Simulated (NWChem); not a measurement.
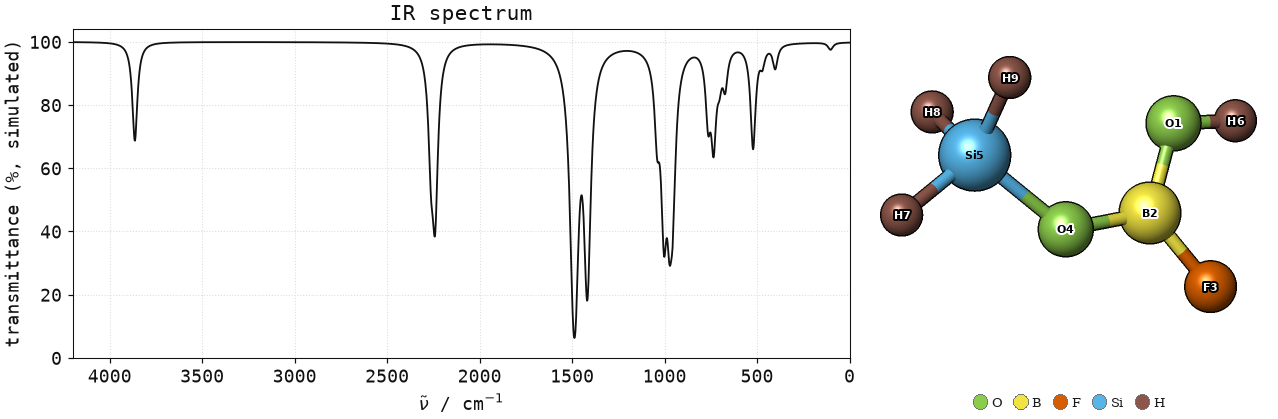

Infrared spectrum of BSiH₄O₂F, SMILES OB(F)O[SiH3]. Unscaled harmonic wavenumbers and double-harmonic intensities, B3LYP/def2-SVP (dispersion D3(BJ)), NWChem, at a geometry relaxed at this level, isolated molecule. Modes within 2 cm⁻¹ of each other count as one line, with their intensities summed. Lorentzian lines of 30 cm⁻¹ full width. Close modes add up in the curve.

Question: Which lines are the most intense?

Answer: 1487.7 cm⁻¹ (713.8 km/mol), 1418.5 cm⁻¹ (421.0 km/mol) and 1002.8 cm⁻¹ (232.8 km/mol).

Question: List the modes.

Answer:
```
       cm⁻¹  km/mol
       73.5     0.0
      100.4     3.9
      107.0     2.4
      402.1    20.8
      471.3    14.5
      521.7   106.6
      672.8    33.3
      703.8    23.3
      735.3    97.3
      764.5    66.8
 957.3 (×2)   162.7
      973.4   195.8
     1002.8   232.8
     1040.1    75.2
     1418.5   421.0
     1487.7   713.8
2241.8 (×2)   212.9
     2262.1   111.4
     3864.4    99.6
```

Caveats: double-zeta basis; one conformer of a flexible molecule.

Cost: the NWChem run behind this (9 atoms in its input) needed 3.3 min (wall time) on one thread of Intel Xeon 6975P-C (Granite Rapids). Command: `nwchem work.nw > work.out`. The host was shared, so the time is rough.
